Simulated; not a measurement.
## Twisted blue phosphorene bilayer, 87.80° (52 atoms): a reference run and its variants

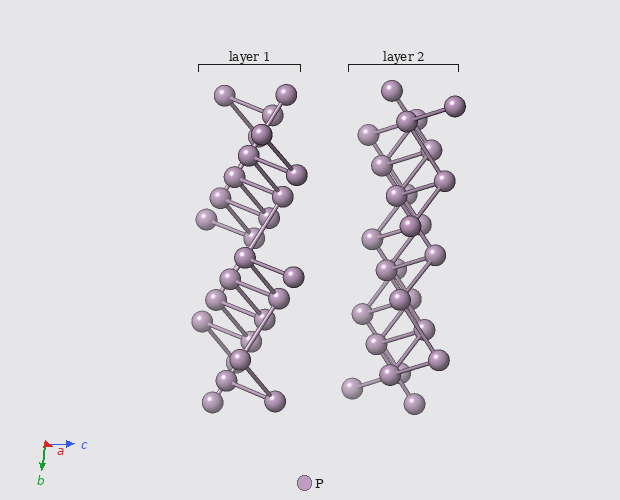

The cell (phosphorus pink).

The cell holds 52 atoms: 52 P. Its edges and angles: a = 11.826 Å, b = 11.826 Å, c = 17.960 Å, α = 90.0°, β = 90.0°, γ = 120.0°. It derives from P (blue phosphorene). Blue phosphorene (a = 3.28 Å) under blue phosphorene (a = 3.28 Å), bilayer, commensurate cell of 13 unit cells a layer, twist 87.80 deg; facing planes 3.48 Å apart; 12 Å of vacuum; layers as built, displaced by a Gaussian of 0.01 Å. Regions: layer 1, 26 atoms (26 P); layer 2, 26 atoms (26 P). Vacuum lies along c.

Geometry: as built.

Reference run: Kohn-Sham DFT, PBE+D3(BJ), PAW (set soft_2), plane waves, cutoff 420 eV, Γ point, fixed occupations.

```
r.m.s. force component                           : 0.1373 eV/Å
gap (highest filled to lowest empty level) : 2.013 eV
SCF cycles                                       : 9
time                                             : 14 s on 4 threads of Arm Neoverse V2, shared host
```

**Question.** The same geometry is run again with each of these changes. How far do the results move, and how long does each run take?
- charge +1 (smearing 0.025 eV, spin polarised)
- functional r2SCAN+D3(BJ) (500 eV)
- cutoff 500 eV
- functional HSE06+D3(BJ)

Differences are against the plane-wave reference (Kohn-Sham DFT, PBE+D3(BJ), PAW (set soft_2), plane waves), whose r.m.s. force component is 0.137 eV/Å. Energies are set beside the reference only for runs with its functional, potentials and electron count. Times are for 4 threads of Arm Neoverse V2, shared host. The reference's time includes ELF and grids, which some other runs skip.

| run | Δ force, r.m.s. (meV/Å) | share of r.m.s. force (%) | Δ energy (meV/atom) | Δ gap (eV) | cycles | time | host memory (GiB) |
| --- | --- | --- | --- | --- | --- | --- | --- |
| reference | - | - | - | - | 9 | 14 s | 1.6 |
| charge +1 (smearing 0.025 eV, spin polarised) | 34.7 | 25.2 | - | - | 21 | 28 s | 2.5 |
| functional r2SCAN+D3(BJ) (500 eV) | 190 | 138 | - | 0.256 | 9 | 51 s | 5.6 |
| cutoff 500 eV | 0.147 | 0.107 | -0.224 | 0 | 9 | 18 s | 2.1 |
| functional HSE06+D3(BJ) | 264 | 192 | - | 0.806 | 19 | 2.2 min | 3.3 |

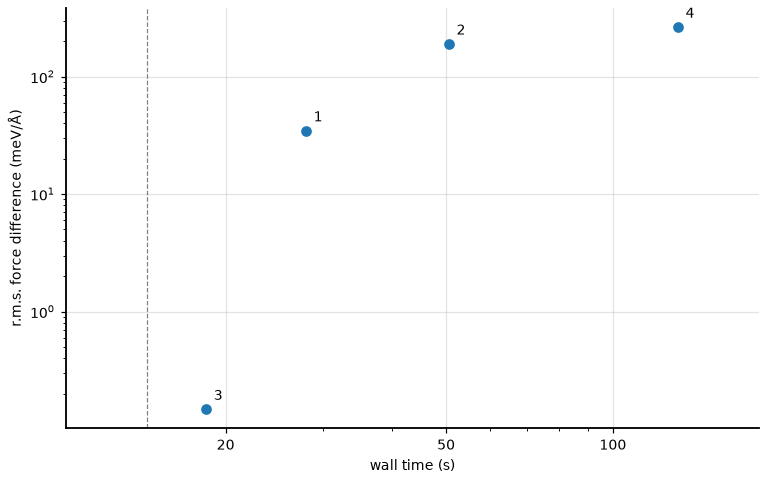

Force difference from the reference against wall time; the dashed line marks the reference's time. Points: 1 charge +1 (smearing 0.025 eV, spin polarised); 2 functional r2SCAN+D3(BJ) (500 eV); 3 cutoff 500 eV; 4 functional HSE06+D3(BJ).

Among the changes of functional, dispersion, potentials or spin set against this reference, functional HSE06+D3(BJ) moves the forces most, by 264 meV/Å r.m.s. (192 %). The setting cutoff 500 eV changes forces by 0.15 meV/Å r.m.s. The gap changes by +0.81 eV with HSE06 (besides, the parameters of the dispersion term change with the functional). 

[Logs are printed without paths, hosts, clocks, repeated set-up lines and the standing remarks that a program may print on its own settings, such as how far it seeks lower states.]

[Hosts, paths, dates, database ids (printed as entryN), source tags and the programs' standing remarks are cut or masked in the printed files.]
